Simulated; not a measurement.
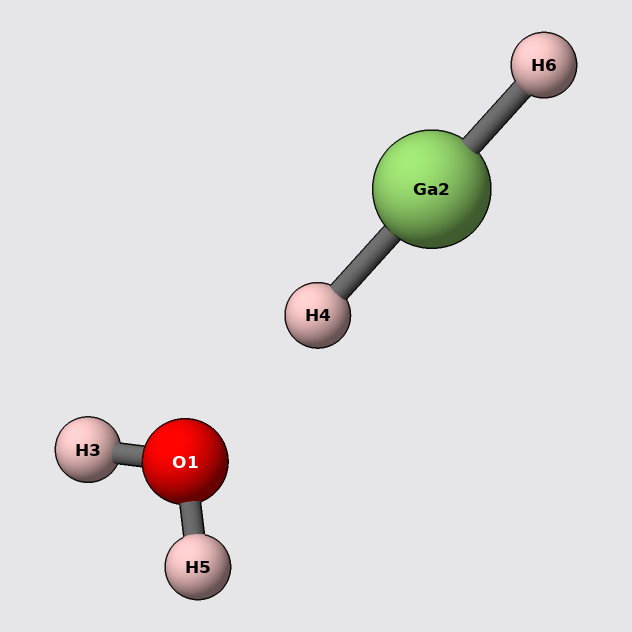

The questions are on Mulliken charges. The species has charge +1 and is a spin singlet. Computed geometry: PBE0-D4/def2-TZVP optimisation. No frequency run is at hand to confirm it as a minimum. Properties computed with RKS PBE0-D4/def2-TZVP.

Give the Mulliken charges atom by atom.

```
atom  value (e)
  O1      −0.67
 Ga2       0.71
  H3       0.37
  H4       0.09
  H5       0.37
  H6       0.14
```

Mulliken values depend strongly on the basis set and can even reverse the polarity of a bond.

Time and hardware: the PBE0-D4/def2-TZVP run behind this (6 atoms in its input) took 13 s (wall time) on 2 threads of Arm Neoverse V2. The host was shared with other jobs. The program was a development build.
